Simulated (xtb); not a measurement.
# C2H7CuSi (Cu(C2H4)(SiH3)), step by step, part 2 of 2

xtb 6.7.1 later snapshot. The steps go on from the part before.

**3. Vibrational wavenumbers at GFN-FF (run 2)**

File coord:

```
$coord
      1.512366714799      0.502421484754      0.318759002702  cu
      1.034247108008      0.359671573300      4.113839287004  c
     -1.126031105881     -0.364358094089      2.950939624432  c
      2.466168181682     -1.009435003991      4.692246659230  h
      1.358656391822      2.318259317907      4.677809151637  h
     -2.633314457405      0.980125351798      2.526790595760  h
     -1.525934948374     -2.347191024875      2.541209206091  h
      0.077157517668      0.010110034767     -4.387679499724  si
      1.696520525644      0.400697527466     -6.552096213825  h
     -1.948213148183      1.476556404738     -5.485270227429  h
     -0.911622779781     -2.326876469035     -5.396585380400  h
$end
```

Command:

```console
$ xtb --hess -u 0 --gff -- coord > coord.out 2> xtb.err
```

Standard output (excerpt; [...] marks lines left out):

```text
* xtb version 6.7.1
[...]
         ::                     SUMMARY                     ::
         :::::::::::::::::::::::::::::::::::::::::::::::::::::
         :: total energy              -1.454741873943 Eh    ::
         :: gradient norm              0.000322327317 Eh/a0 ::
         ::.................................................::
         :: bond energy               -1.514735839485 Eh    ::
         :: angle energy               0.003370786680 Eh    ::
         :: torsion energy             0.000145493931 Eh    ::
         :: repulsion energy           0.063943845775 Eh    ::
         :: electrostat energy        -0.002683628235 Eh    ::
         :: dispersion energy         -0.004940716779 Eh    ::
         :: HB energy                 -0.000000844755 Eh    ::
         :: XB energy                  0.000000000000 Eh    ::
         :: bonded atm energy          0.000159028925 Eh    ::
         :: external energy            0.000000000000 Eh    ::
         :: add. restraining           0.000000000000 Eh    ::
         :: total charge              -0.000000000000 e     ::
[...]
molecular dipole:
                 x           y           z       tot (Debye)
 q only:        0.069       0.023      -0.049       0.223
           -------------------------------------------------
          |               Frequency Printout                |
[...]
 projected vibrational frequencies (cm⁻¹)
eigval :       -0.00    -0.00    -0.00     0.00     0.00     0.00
eigval :      -20.42    -3.79    14.39    59.12    59.93   244.37
eigval :      245.64   373.83   440.12   663.25   699.55   700.36
eigval :      701.39   715.11   746.05   896.78  1065.36  1193.36
eigval :     1332.55  1575.70  2161.73  2161.82  2177.54  3041.22
eigval :     3055.26  3125.20  3125.82
 reduced masses (amu)
    1:      4.06    2:      9.62    3:      8.74    4:      5.04    5:      4.87    6:      4.85
[...]
          | TOTAL ENERGY               -1.454741873943 Eh   |
          | TOTAL ENTHALPY             -1.373469321926 Eh   |
          | TOTAL FREE ENERGY          -1.417736997082 Eh   |
          | GRADIENT NORM               0.000322327317 Eh/α |
[...]
[WARNING] Runtime exception occurred
-1- gfnff_setup: Could not read topology file.
########################################################################
[...]
```

Standard error:

```text
normal termination of xtb
```

It also wrote vibspectrum:

```text
$vibrational spectrum
#  mode     symmetry     wave number   IR intensity    selection rules
#                         cm**(-1)      (km*mol⁻¹)        IR
     1                      -0.00         0.00000          -
     2                      -0.00         0.00000          -
     3                      -0.00         0.00000          -
     4                       0.00         0.00000          -
     5                       0.00         0.00000          -
     6                       0.00         0.00000          -
     7        a            -20.42         0.03006         YES
     8        a             -3.79         0.00001         NO
     9        a             14.39         0.04488         YES
    10        a             59.12         0.00734         NO
    11        a             59.93         0.00785         NO
    12        a            244.37         0.02506         YES
    13        a            245.64         0.02202         YES
    14        a            373.83         0.00396         NO
    15        a            440.12         0.04752         YES
    16        a            663.25         2.20139         YES
    17        a            699.55         0.00041         NO
    18        a            700.36         0.00012         NO
    19        a            701.39         0.00445         NO
    20        a            715.11         0.00000         NO
    21        a            746.05         0.02727         YES
    22        a            896.78         0.50094         YES
    23        a           1065.36         0.00002         NO
    24        a           1193.36         0.11105         YES
    25        a           1332.55         0.34498         YES
    26        a           1575.70         0.05000         YES
    27        a           2161.73         0.02542         YES
    28        a           2161.82         0.02229         YES
    29        a           2177.54         0.11041         YES
    30        a           3041.22         2.40672         YES
    31        a           3055.26         3.58286         YES
    32        a           3125.20         1.38799         YES
    33        a           3125.82         0.03857         YES
$end
```

Run time: 0.03 s. Hardware: 1 thread of Arm Neoverse N1, shared host.

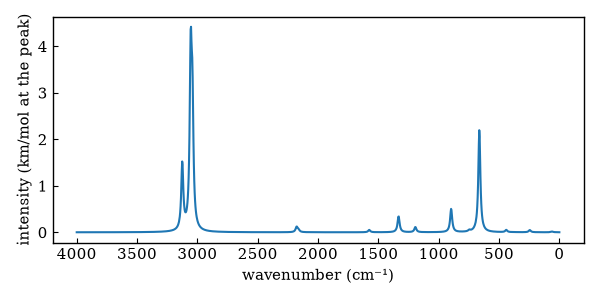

Harmonic infrared spectrum, unscaled, lines broadened by 10 cm⁻¹.

**4. The harmonic vibrations at GFN-FF (Si8 given mass 29.97377 u) (run 3)**

File detailed.inp:

```
$hess
   isotope: 8,29.97377
$end
```

File struc.tmol:

```
$coord
      1.512366714799      0.502421484754      0.318759002702  cu
      1.034247108008      0.359671573300      4.113839287004  c
     -1.126031105881     -0.364358094089      2.950939624432  c
      2.466168181682     -1.009435003991      4.692246659230  h
      1.358656391822      2.318259317907      4.677809151637  h
     -2.633314457405      0.980125351798      2.526790595760  h
     -1.525934948374     -2.347191024875      2.541209206091  h
      0.077157517668      0.010110034767     -4.387679499724  si
      1.696520525644      0.400697527466     -6.552096213825  h
     -1.948213148183      1.476556404738     -5.485270227429  h
     -0.911622779781     -2.326876469035     -5.396585380400  h
$end
```

Command:

```console
$ xtb --input detailed.inp --hess --gfnff --parallel 1 -- struc.tmol > struc.out 2> xtb.err
```

Standard output (excerpt; [...] marks lines left out):

```text
* xtb version 6.7.1
[...]
         ::                     SUMMARY                     ::
         :::::::::::::::::::::::::::::::::::::::::::::::::::::
         :: total energy              -1.454741873943 Eh    ::
         :: gradient norm              0.000322327317 Eh/a0 ::
         ::.................................................::
         :: bond energy               -1.514735839485 Eh    ::
         :: angle energy               0.003370786680 Eh    ::
         :: torsion energy             0.000145493931 Eh    ::
         :: repulsion energy           0.063943845775 Eh    ::
         :: electrostat energy        -0.002683628235 Eh    ::
         :: dispersion energy         -0.004940716779 Eh    ::
         :: HB energy                 -0.000000844755 Eh    ::
         :: XB energy                  0.000000000000 Eh    ::
         :: bonded atm energy          0.000159028925 Eh    ::
         :: external energy            0.000000000000 Eh    ::
         :: add. restraining           0.000000000000 Eh    ::
         :: total charge              -0.000000000000 e     ::
[...]
molecular dipole:
                 x           y           z       tot (Debye)
 q only:        0.069       0.023      -0.049       0.223
           -------------------------------------------------
          |               Frequency Printout                |
[...]
 projected vibrational frequencies (cm⁻¹)
eigval :       -0.00    -0.00     0.00     0.00     0.00     0.00
eigval :      -20.37    -3.79    14.31    58.92    59.70   240.77
eigval :      244.37   373.80   440.07   663.25   699.22   699.49
eigval :      700.03   715.11   746.05   896.78  1065.36  1193.36
eigval :     1332.55  1575.70  2159.21  2159.30  2175.39  3041.22
eigval :     3055.26  3125.20  3125.82
 reduced masses (amu)
    1:      8.93    2:      5.42    3:      8.90    4:      5.12    5:      5.73    6:      3.60
[...]
          | TOTAL ENERGY               -1.454741873943 Eh   |
          | TOTAL ENTHALPY             -1.373495813326 Eh   |
          | TOTAL FREE ENERGY          -1.417838935546 Eh   |
          | GRADIENT NORM               0.000322327317 Eh/α |
[...]
[WARNING] Runtime exception occurred
-1- gfnff_setup: Could not read topology file.
########################################################################
[...]
```

Standard error:

```text
normal termination of xtb
```

It also wrote vibspectrum:

```text
$vibrational spectrum
#  mode     symmetry     wave number   IR intensity    selection rules
#                         cm**(-1)      (km*mol⁻¹)        IR
     1                      -0.00         0.00000          -
     2                      -0.00         0.00000          -
     3                       0.00         0.00000          -
     4                       0.00         0.00000          -
     5                       0.00         0.00000          -
     6                       0.00         0.00000          -
     7        a            -20.37         0.02989         YES
     8        a             -3.79         0.00001         NO
     9        a             14.31         0.04476         YES
    10        a             58.92         0.00747         NO
    11        a             59.70         0.00803         NO
    12        a            240.77         0.02163         YES
    13        a            244.37         0.02506         YES
    14        a            373.80         0.00404         NO
    15        a            440.07         0.04755         YES
    16        a            663.25         2.20133         YES
    17        a            699.22         0.00042         NO
    18        a            699.49         0.00452         NO
    19        a            700.03         0.00003         NO
    20        a            715.11         0.00000         NO
    21        a            746.05         0.02726         YES
    22        a            896.78         0.50094         YES
    23        a           1065.36         0.00002         NO
    24        a           1193.36         0.11105         YES
    25        a           1332.55         0.34498         YES
    26        a           1575.70         0.05000         YES
    27        a           2159.21         0.02545         YES
    28        a           2159.30         0.02233         YES
    29        a           2175.39         0.11046         YES
    30        a           3041.22         2.40672         YES
    31        a           3055.26         3.58286         YES
    32        a           3125.20         1.38799         YES
    33        a           3125.82         0.03857         YES
$end
```

Run time: 0.03 s. Hardware: 1 thread of Arm Neoverse N1, shared host.

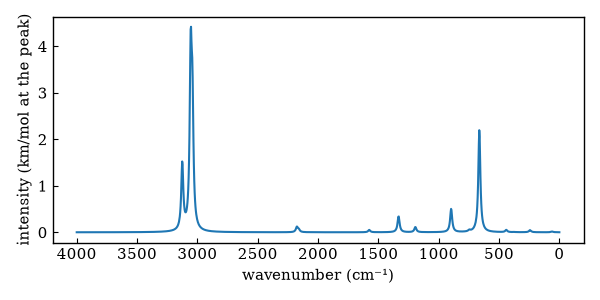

Harmonic infrared spectrum, unscaled, lines broadened by 10 cm⁻¹.

**5. Summary of results**

The summary covers parts 1 to 2.

| quantity | value |
| --- | --- |
| run 1, GFN-FF: steric energy (arbitrary zero) | -1.45476 Eh |
| run 1, GFN-FF: dipole moment (from atomic charges) | 0.22 D |
| run 1, GFN-FF: dispersion energy | -12.97 kJ/mol |
| run 2, GFN-FF: steric energy (arbitrary zero) | -1.45474 Eh |
| run 2, GFN-FF: lowest harmonic wavenumber | 20i cm⁻¹ (imaginary) |
| run 2, GFN-FF: highest harmonic wavenumber | 3126 cm⁻¹ |

The optimisation (run 1, GFN-FF) took 30 steps and changed the energy by -0.493 eV. 2 modes are imaginary (lowest 20i cm⁻¹); so small a value may be numerical noise or a very soft motion.
